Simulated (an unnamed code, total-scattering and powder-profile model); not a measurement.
**Cell from a noisy scan: GeMoS4**

Simulated profile: kinematic lines, pseudo-Voigt shape with a Gaussian part from the instrument and a Lorentzian part 0.9λ/(D cos θ) + 4ε tan θ from the sample; no absorption or asymmetry.

Set-up: Cu Kα1 X-rays, λ = 1.5406 Å; 10° to 45° in steps of 0.013°; instrument width H² = U tan²θ + V tan θ + W with U = 0.0102, V = -0.00686, W = 0.0063 deg²; strongest peak 30000 counts, Poisson noise, background 0.5 % of it at low angle. The phase is pure GeMoS4. A made-up structure: cell and coordinates come from a PBEsol relaxation of a made-up starting structure. Peaks picked from the smoothed scan:

```
2θ (°)  height  FWHM (°)
15.502     1.3     0.077
20.354   100.0     0.076
26.707     0.6     0.081
30.140     4.7     0.074
31.028     5.4     0.073
31.299    19.7     0.074
38.130    38.5     0.073
43.599    24.0     0.075
44.008    24.5     0.073
```

Picked widths are read at half the prominence, so those of peaks with close neighbours or at the end of the range are artefacts.

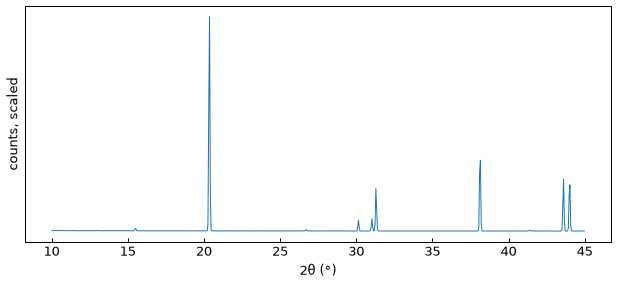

**Task.** Index the well-separated peaks and refine the cell.

On tetragonal axes (1/d² = (h² + k²)/a² + l²/c²) the peaks free of neighbours at other d are 20.354° = 101, 30.140° = 103, 31.028° = 112, 31.299° = 004, 38.130° = 200, 43.599° = 211, 44.008° = 105. Least squares on the picked positions gives a = 4.7166 Å, c = 11.4221 Å, r.m.s. 0.0007° in 2θ. The other picked peaks are weak, overlap or lie at the end of the range, and are left out of the fit.

The simulation used a = 4.7166 Å, c = 11.4221 Å in I-4m2, with an ideal sample; 11 lines above 0.2 % of the strongest lie in the range and 9 maxima were picked. The fitted edges miss the true ones by up to 0.0000 Å.

All indices obey h+k+l=2n, so the lattice is body-centred (I). The space group sets no further condition on zones or rows. Absences alone leave I4, I-4, I4/m, I422, I4mm, I-4m2, I-42m and I4/mmm; intensities must choose among them.

Measured cost: 49 s on 4 threads of Arm Neoverse V1, shared host (unnamed code, cell relaxation, PBEsol, GeMoS4, 6 atoms, k-mesh 8×8×8, cutoff 420 eV).

[Logs are printed without paths, hosts, clocks, repeated set-up lines and the standing remarks that a program may print on its own settings, such as how far it seeks lower states.]

[A formula made up here can match a known compound.]
